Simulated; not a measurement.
# Band gap of GeH/GeH (chair bilayer) from density functionals to GW, part 2 of 2

What gap does each level of theory give for GeH/GeH (chair bilayer), and in what time?

Density functionals, hybrids and G0W0, plane waves, PAW. Known limits of the many-body steps: finite bands, screening cutoff and k mesh; no spin-orbit coupling in G0W0; screening cutoff under 40 eV in some runs.

So far. Step 3 (PBEsol+SOC on the 6×6×1 mesh): Over mesh and listed points the gap is 1.008 eV, direct, at k = Γ. PBEsol+SOC against PBEsol: 1.008 − 1.104 = −0.096 eV, with the same mesh, set of files (read in its fully relativistic form for the spin-orbit run) and cutoff, and both edges at the same k points.

## Step 5: G0W0@PBEsol, 6×6×1 mesh, 512 empty bands, screening to 55 eV, PAW set soft_1 files

G0W0 replaces the xc potential by a self-energy built once from the orbitals of the start. Levels are corrected in the window of bands that the input names, at points of the mesh.

This step: G0W0 on PBEsol, plane waves, PAW; PAW set soft_1.

Contents of input.yaml:

```yaml
crystal:
  lattice:
    - [3.998435107, 0.0, 0.0]
    - [-1.9992175535, 3.462746378, 0.0]
    - [0.0, 0.0, 40.0]
  atoms:
    - { symbol: Ge, position: [0.3333333333, 0.6666666667, 0.4520411675] }
    - { symbol: Ge, position: [0.6666666667, 0.3333333333, 0.4337475179] }
    - { symbol: H, position: [0.3333333333, 0.6666666667, 0.4906471677] }
    - { symbol: H, position: [0.6666666667, 0.3333333333, 0.3950850362] }
    - { symbol: Ge, position: [0.3333333333, 0.6666666667, 0.5662524821] }
    - { symbol: Ge, position: [0.6666666667, 0.3333333333, 0.5479588325] }
    - { symbol: H, position: [0.3333333333, 0.6666666667, 0.6049149638] }
    - { symbol: H, position: [0.6666666667, 0.3333333333, 0.5093528323] }
  periodic: [true, true, false]
kpoints:
  mp_grid: { grid: [6, 6, 1] }
hamiltonian:
  xc: pbesol
  pseudopotentials: { kind: paw, paw: { folder: soft_1 }, xc_functional: pbe }
scf:
  occupations: { method: fixed }
  convergence: { dr2_threshold: 1.0e-10 }
gw:
  n_empty_bands: 512
  ecut_chi: 55.0
  qp_bands: [v2, c2]
  qp_kpoints: band_edges
  screening: { model: contour_deformation }
```

Launch:

```console
> dft run input.yaml --threads 4 --pin off --max-ram 17510MiB --backend cpu --events-out ev --progress --plain --runs-dir out
```

Numbers of over 12 decimals in the logs are rounded to 6 here.

The log of the run:

```text
[...]
Crystal: 8 atoms, lattice volume = 553.823 Å³
Basis set: ecut = 420 eV, 10909 PW (Γ)
Bands: 38, of which v1, the nominal top of the filled ones, is band 30 counted from 1 (29 counted from 0)
Symmetry: 12 space group operations
[...]
k-points: 7 of 36
[...]
1    32     -2.2617    -9.0036    -3.4634   -13.0643  0.7189    -1.6324    -1.6644  root
[...]
3    29     -6.5095   -15.1286     1.6732   -13.0884  0.7017    -6.8865    -6.8764  root
     3    30     -6.4030   -15.2391     1.6441   -13.2379  0.7035    -6.7690    -6.7601  root
     3    31     -3.0403    -7.8978    -3.3458   -11.7155  0.7276    -2.5524    -2.5686  root
     3    32     -2.9389    -8.0696    -3.4149   -11.9886  0.7247    -2.4152    -2.4348  root
[key lines of the parts left out:]
SCF converged after 11 iterations
Free energy (F): -17075.581098 eV
Fermi energy:    -4.822879 eV
```

The job ended after 5.3 min (4 threads of Arm Neoverse V1, shared host; peak memory 4.4 GiB).

This step gave:

```
bands summed                                    : 542
plane waves in the screening matrix             : 559
G0W0 gap over the corrected points              : 2.094 eV
k of the valence top                            : 0, 0, 0
k of the conduction bottom                      : 0, 0, 0
starting gap on the mesh                        : 1.104 eV
Z at the valence top                            : 0.7185
Z at the conduction bottom                      : 0.7276
least direct G0W0 gap over the corrected points : 2.094 eV
```

Over 4 of 7 irreducible mesh points the G0W0 gap is 2.094 eV, direct, at k = Γ. The PBEsol gap of this run on the mesh is 1.104 eV. The two states that bound the G0W0 gap lie that far apart at the start, so the correction of the gap is 2.094 − 1.104 = +0.990 eV.

## Step 6: All levels together

Each gap is the least one over the points named; times are wall times on shared hosts, not benchmarks. A G0W0 time includes the run's own self-consistent start. Runs with listed points see these and the mesh alone, so an edge that moves elsewhere is missed. Rows marked * are further runs, not shown as steps, whose inputs differ from the G0W0 step on the same start in the columns given; solver thresholds can differ too. Rows marked ? have an edge level that the program doubts.

| level | mesh | files, cutoff | bands summed, screening | points | gap (eV) | valence top | conduction bottom | least direct gap (eV) | time |
| --- | --- | --- | --- | --- | --- | --- | --- | --- | --- |
| PBEsol | 6×6×1 | soft_1 PAW, 420 eV | - | mesh and path | 1.104 | Γ | Γ | 1.104 | 7.6 s |
| PBEsol+SOC | 6×6×1 | soft_1 PAW, 420 eV | - | mesh and listed points | 1.008 | Γ | Γ | 1.008 | 29 s |
| HSE06 | 3×3×1 | soft_1 PAW, 420 eV | - | mesh and listed points | 2.065 | Γ | Γ | 2.065 | 72 s |
| G0W0@PBEsol*? | 6×6×1 | soft_1 PAW, 420 eV | 236, 30 eV | 4 of 7 irreducible mesh points | 1.925 | Γ | Γ | 1.925 | 77 s |
| G0W0@PBEsol | 6×6×1 | soft_1 PAW, 420 eV | 542, 55 eV | 4 of 7 irreducible mesh points | 2.094 | Γ | Γ | 2.094 | 5.3 min |

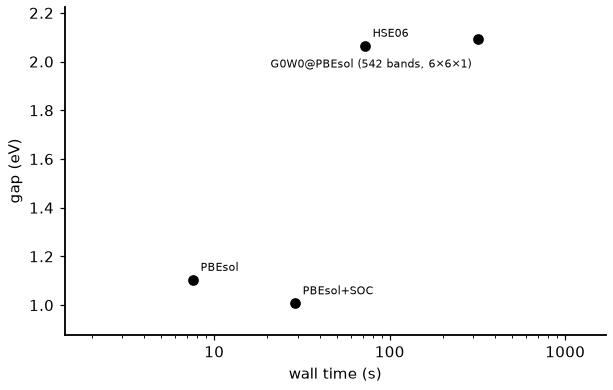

Gap against wall time for the runs shown as steps.

## Step 7: Outcome

```yaml
pbesol_over_mesh_and_path: 1.104 eV
pbesol_soc_over_mesh_and_listed_points: 1.008 eV
hse06_over_mesh_and_listed_points: 2.065 eV
g0w0_pbesol_542_bands_6x6x1_over_4_of_7_irreducible_mesh_points: 2.094 eV
known_limits: finite bands, screening cutoff and k mesh; no spin-orbit coupling in G0W0; screening cutoff under 40 eV in some runs
```

In words: The rows run from 1.008 eV (PBEsol+SOC) to 2.094 eV (G0W0@PBEsol (542 bands, 6×6×1)). They differ in mesh, bands and screening cutoff of G0W0 and the points over which the gap was sought as well as in level, so only pairs that share these are like for like. PBEsol+SOC against PBEsol: 1.008 − 1.104 = −0.096 eV, with the same mesh, set of files (read in its fully relativistic form for the spin-orbit run) and cutoff, and both edges at the same k points. The spin-orbit run sees mesh and listed points alone, so its gap is an upper bound: the coupling can move an edge off these points, and the change over the zone, its sign included where it is small, is not known. G0W0@PBEsol (542 bands, 6×6×1) moves the gap of its own start on the mesh by 2.094 − 1.104 = +0.990 eV, between the same two levels. Both edges that PBEsol shows over mesh and path lie at k points where levels were corrected. Levels at other points were not corrected, so a lower G0W0 gap elsewhere in the zone is not ruled out. What spin-orbit coupling does to the G0W0 levels was not computed, so no sum with the G0W0 gap is formed. For G0W0@PBEsol: from 236 bands and 30 eV to 542 bands and 55 eV the gap moves by 2.094 − 1.925 = +0.169 eV; bands and screening cutoff rise together, so their parts are not told apart. Two runs can't test a law of convergence, so the limit is not known. The G0W0 runs are scalar-relativistic. No pair of G0W0 runs that differ in the mesh alone is shown (6×6×1 is a supercell whose nearest images lie 24 Å apart), so the error from the mesh is not known here. G0W0 is shown with one set of atomic data (soft_1 PAW), so the error from the files is not known here. A screening cutoff under 40 eV is crude: G0W0@PBEsol with 236 bands at 30 eV.

[Paths, hosts, dates, memory and timing lines, banners, echoed tables and standing remarks are left out of the program output.]

[Logs are printed without paths, hosts, clocks, repeated set-up lines and the standing remarks that a program may print on its own settings, such as how far it seeks lower states.]

[Runs of the session that timed out or met a known fault of the program may be left out.]

[Cells called generated may have been cut or substituted from an entry of the Crystallography Open Database or the Materials Project.]

[Hosts, paths, dates, database ids (printed as entryN), source tags and the programs' standing remarks are cut or masked in the printed files.]
